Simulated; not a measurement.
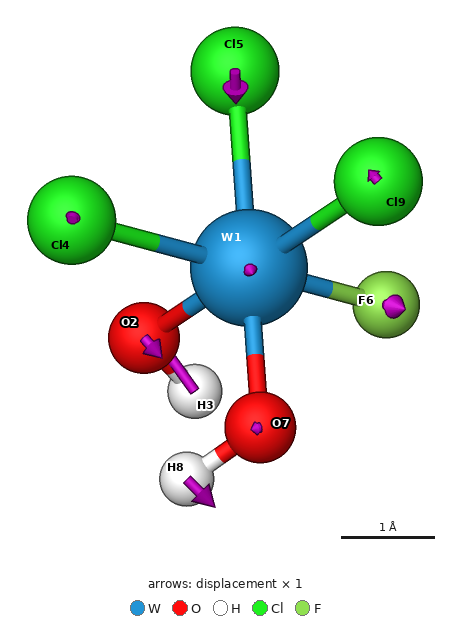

This is a relaxation of WH$_{2}$O$_{2}$Cl$_{3}$F. The starting structure is drawn; purple arrows show the displacements, at their true length. The two geometries are superimposed by the best rigid fit.

A ball-and-stick model, seen from a free direction.

The run prepares the start of a later molecular dynamics calculation, from a guessed geometry.

Computed with an electronic-structure code, RKS revPBE-D4/def2-SVP. Set-up: no spin polarisation; force threshold 0.02 eV/Å; at most 40 steps.

Q: Which element moves most?

A: Hydrogen: up to 1.04 Å, against 0.47 Å for chlorine.

Q: Describe the change and its energy.

A: H3 moves most after the best rigid fit: 1.04 Å. By element the largest moves are H 1.04 Å, Cl 0.47 Å, F 0.36 Å, O 0.32 Å, W 0.13 Å. Near-neighbour distances that change, for instance: W1–O7 1.940 → 1.873 Å, W1–Cl9 2.390 → 2.323 Å, W1–Cl4 2.390 → 2.330 Å, W1–F6 1.850 → 1.896 Å. Among the angles between lasting bonds that change: W1–O7–H8 109.5° → 131.0°, Cl5–W1–O7 180.0° → 166.7°, W1–O2–H3 109.5° → 119.2°. Over 23 accepted moves (26 points after the start) the energy falls by 43.9 kJ/mol. The largest force component goes from 2.5 to 0.019 eV/Å. The line search rejected the trial steps at points 10, 14, 19 of the run, counted from 0.

Time and hardware: the revPBE-D4/def2-SVP relaxation behind this (9 atoms in its input) took 70 s on 4 threads of Arm Neoverse V1, with a peak memory of 0.23 GiB. Command: `dft run input.yaml --threads 4 --pin off --max-ram 5120MiB --backend cpu --events-out ev --progress --plain --runs-dir out`. The host was shared with other jobs. The program was a development build.
